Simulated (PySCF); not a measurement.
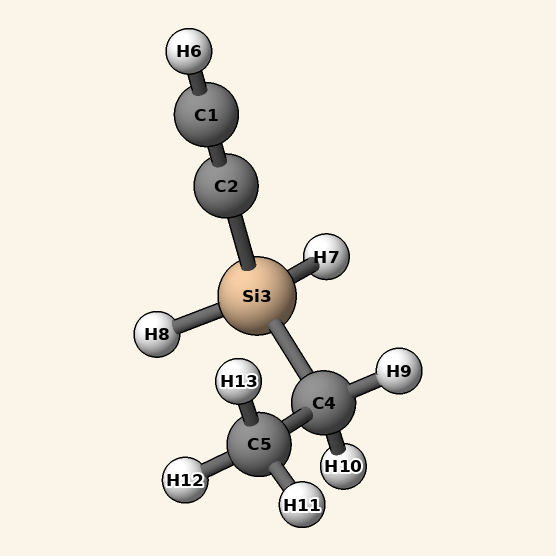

The computed structure is the end point of a PBE0-D3(BJ)/def2-SVP optimisation. No frequency run is at hand to confirm it as a minimum. Level of theory: GIAO PBE/pcSseg-2 NMR shielding, non-relativistic, gas phase (PySCF 2.14.0). Principal shieldings σ11 ≤ σ22 ≤ σ33, span Ω = σ33 − σ11, skew κ = 3(σiso − σ22)/Ω.

Give the shielding tensors of the Si atoms.

```csv
atom,σ11,σ22,σ33,σiso,Ω,κ
Si3,356.4,369.8,436.7,387.6,80.2,0.67
```

Shieldings and span in ppm.

The PBE/pcSseg-2 NMR shielding run behind this (13 atoms in its input) took 51 s of wall time on one thread of Arm Neoverse V1, with a peak memory of 1 GiB. The host was shared with other jobs, which can slow a run.
